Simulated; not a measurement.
# Two runs on C$_{2}$H$_{10}$InN

System: C$_{2}$H$_{10}$InN, SMILES C[NH+](C)[InH3-].
Method of run 1: RKS PBE0-D4/def2-TZVPP.

The geometry comes from this level: PBE0-D4/def2-TZVP. Text and figures count atoms from 1; the logs count them from 0 in places.

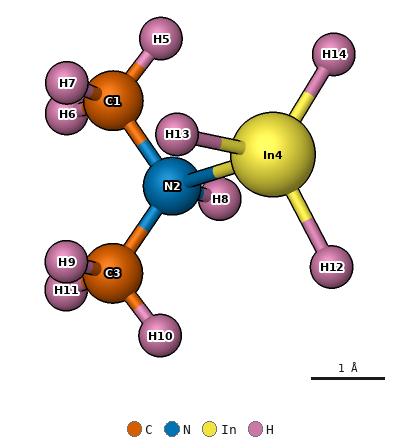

**Figure 1.** The input geometry (ball-and-stick view, seen at a tilt; atoms are numbered from 1 in the order of the input). Sticks mark near contacts. Bond lengths as drawn: C–H 1.09 to 1.10 Å, C–N 1.46 Å, H–In 1.74 Å, H–N 1.01 Å and In–N 2.37 Å.

Input file, run 1:
```yaml
crystal:
  periodic: [false, false, false]
  atoms:
    - {symbol: C, position_ang: [-0.114285, 1.213141, -0.899652]}
    - {symbol: N, position_ang: [-0.456120, 0.195094, 0.090419]}
    - {symbol: C, position_ang: [0.038209, 0.528384, 1.423841]}
    - {symbol: In, position_ang: [0.323650, -1.940990, -0.591316]}
    - {symbol: H, position_ang: [-0.541027, 0.941683, -1.865320]}
    - {symbol: H, position_ang: [-0.475155, 2.206794, -0.608997]}
    - {symbol: H, position_ang: [0.971286, 1.252596, -1.005318]}
    - {symbol: H, position_ang: [-1.465178, 0.097552, 0.127846]}
    - {symbol: H, position_ang: [1.129333, 0.543023, 1.402616]}
    - {symbol: H, position_ang: [-0.278607, -0.236620, 2.132830]}
    - {symbol: H, position_ang: [-0.319442, 1.508126, 1.761858]}
    - {symbol: H, position_ang: [-0.309021, -2.833602, 0.759219]}
    - {symbol: H, position_ang: [2.007552, -1.508291, -0.591394]}
    - {symbol: H, position_ang: [-0.524197, -1.996093, -2.107630]}
basis:
  gaussian: {orbitals: def2-TZVPP}
hamiltonian: {xc: pbe0, dispersion: d4}
output: {orbitals: {seedname: orbitals}}
```

Launched with:
```bash
dft run in.yaml --threads 4 --pin off --events-out ev --progress --plain --max-ram 10444MiB
```

Hardware: 4 threads of Arm Neoverse V1, 23 GiB of memory available, shared host.

Output (run 1):
```
Functional definition: PBE0
  parameter a = 0.25
  parameter kappa = 0.804
  parameter beta = 0.06672455060314922
  exchange = (1 - a)*pbe_x(kappa = kappa, mu = beta*pi^2/3) + a*exact_x
  correlation = pbe_c(beta = beta)
1586 factors; their error is unknown
mean field evaluation 1: about -8890.2016 eV, gradient 5.6e1 eV
mean field evaluation 2: about -8885.5649 eV, gradient 7.2e1 eV
mean field evaluation 4: about -8897.2084 eV, gradient 3.6e0 eV
mean field evaluation 8: about -8897.2200 eV, gradient 2.4e-2 eV
mean field evaluation 16: about -8897.2532 eV, gradient 3.1e-5 eV
mean field -8897.25324015 eV, -326.9680258008 hartree, gradient 3.1e-5 eV, S^2 0.000000; 0 other end points of the search recorded, 0 dependent functions left out
reference -8897.25328941 eV, -326.9680276110 hartree; 25, 25 occupied and 258, 258 virtual orbitals, 1586 factors
Total energy: -8897.49188337 eV, -326.9767957771 hartree
```

The input of run 2 differs as follows (lines with − go, lines with + come):
```diff
-  gaussian: {orbitals: def2-TZVPP}
+  gaussian: {orbitals: "def2-QZVPP.json"}
```

What does this change do to the results?

The total energy of run 2 is 6.2 kcal/mol lower, which measures the change of settings and not a stability. The LUMO goes from −0.16 to −0.30 eV. The basis functions go from 283 to 553. On the same kind of shared host run 2 took about 2.9 times as long.

Output (run 2):
```
Functional definition: PBE0
  parameter a = 0.25
  parameter kappa = 0.804
  parameter beta = 0.06672455060314922
  exchange = (1 - a)*pbe_x(kappa = kappa, mu = beta*pi^2/3) + a*exact_x
  correlation = pbe_c(beta = beta)
1657 factors; their error is unknown
mean field evaluation 1: about -8889.5123 eV, gradient 6.0e1 eV
mean field evaluation 2: about -8883.5952 eV, gradient 7.8e1 eV
mean field evaluation 4: about -8897.4617 eV, gradient 4.0e0 eV
mean field evaluation 8: about -8897.4790 eV, gradient 4.0e-2 eV
mean field evaluation 16: about -8897.5237 eV, gradient 2.2e-5 eV
mean field -8897.52369745 eV, -326.9779649229 hartree, gradient 2.2e-5 eV, S^2 0.000000; 0 other end points of the search recorded, 0 dependent functions left out
reference -8897.52374899 eV, -326.9779668173 hartree; 25, 25 occupied and 528, 528 virtual orbitals, 1657 factors
Total energy: -8897.76234295 eV, -326.9867349834 hartree
```

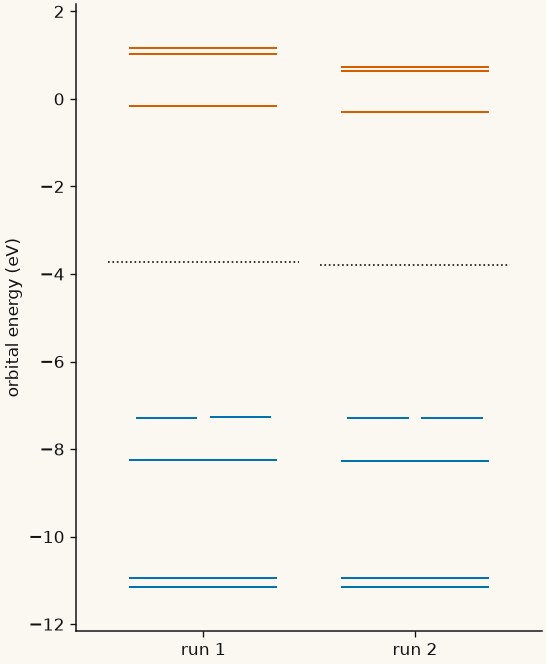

**Figure 2.** The five highest filled and three lowest empty orbital energies of the two runs; the dotted lines part filled from empty levels. The HOMO–LUMO gap is 7.11 eV in run 1 and 6.98 eV in run 2.

The two runs side by side:

| quantity | run 1 | run 2 |
| --- | --- | --- |
| outcome | converged | converged |
| total energy (hartree) | −326.976796 | −326.986735 |
| HOMO (eV) | −7.28 | −7.29 |
| LUMO (eV) | −0.16 | −0.30 |
| basis functions | 283 | 553 |
| wall time (shared host) | 3.8 s | 11 s |
